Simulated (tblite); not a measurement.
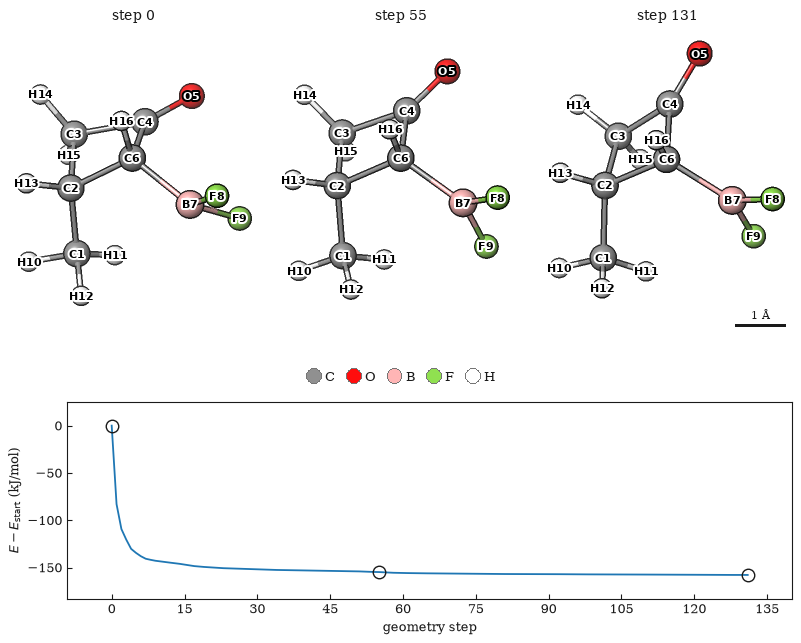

Frames of a relaxation of C$_{5}$H$_{7}$BF$_{2}$O, marked on the history of the run. Style: ball-and-stick. Shown at a tilt.

All numbers below come from GFN2-xTB geometry optimisation, gas phase (tblite). 

Q: Describe the path.

A: Over 131 geometry steps the energy falls by 157.8 kJ/mol. The largest move after the best rigid fit is that of O5, 1.29 Å. By element the largest moves are O 1.29 Å, H 0.82 Å, F 0.76 Å, C 0.54 Å, B 0.35 Å. Among the contacts that change: B7–F8 1.468 → 1.316 Å, B7–F9 1.456 → 1.318 Å, C2–C6 1.492 → 1.559 Å, C6–H16 1.141 → 1.091 Å. Bond angles that change, for instance: C2–C3–H14 109.8° → 118.0°, C6–B7–F9 116.6° → 123.9°, C1–C2–C3 109.5° → 116.7°. Groups turn about C2–C6 by about 35°, C3–C4 by about 30°, C2–C3 by about 30°. From step 0 to 55: F9 moves most (0.70 Å), energy −154.8 kJ/mol. From step 55 to 131: O5 moves most (0.65 Å), energy −3.06 kJ/mol.

```json
{"step": "0", "E − E(0), kJ/mol": "0.00"}
{"step": "1", "E − E(0), kJ/mol": "-83.00"}
{"step": "2", "E − E(0), kJ/mol": "-109.32"}
{"step": "3", "E − E(0), kJ/mol": "-120.51"}
{"step": "4", "E − E(0), kJ/mol": "-130.26"}
{"step": "5", "E − E(0), kJ/mol": "-134.49"}
{"step": "6", "E − E(0), kJ/mol": "-138.03"}
{"step": "7", "E − E(0), kJ/mol": "-140.70"}
{"step": "8", "E − E(0), kJ/mol": "-141.85"}
{"step": "9", "E − E(0), kJ/mol": "-142.84"}
{"step": "10", "E − E(0), kJ/mol": "-143.53"}
{"step": "16", "E − E(0), kJ/mol": "-147.78"}
{"step": "23", "E − E(0), kJ/mol": "-150.70"}
{"step": "29", "E − E(0), kJ/mol": "-151.89"}
{"step": "35", "E − E(0), kJ/mol": "-152.68"}
{"step": "42", "E − E(0), kJ/mol": "-153.27"}
{"step": "48", "E − E(0), kJ/mol": "-153.70"}
{"step": "55", "E − E(0), kJ/mol": "-154.79"}
{"step": "61", "E − E(0), kJ/mol": "-155.88"}
{"step": "67", "E − E(0), kJ/mol": "-156.25"}
{"step": "74", "E − E(0), kJ/mol": "-156.62"}
{"step": "80", "E − E(0), kJ/mol": "-156.86"}
{"step": "86", "E − E(0), kJ/mol": "-156.92"}
{"step": "93", "E − E(0), kJ/mol": "-157.10"}
{"step": "99", "E − E(0), kJ/mol": "-157.27"}
{"step": "106", "E − E(0), kJ/mol": "-157.39"}
{"step": "112", "E − E(0), kJ/mol": "-157.47"}
{"step": "118", "E − E(0), kJ/mol": "-157.60"}
{"step": "125", "E − E(0), kJ/mol": "-157.82"}
{"step": "131", "E − E(0), kJ/mol": "-157.85"}
```

Cost: the GFN2-xTB geometry optimisation behind this (16 atoms in its input) needed 0.83 s (wall time) on one thread of Arm Neoverse V1, with a peak memory of 0.18 GiB. The host was shared with other jobs.
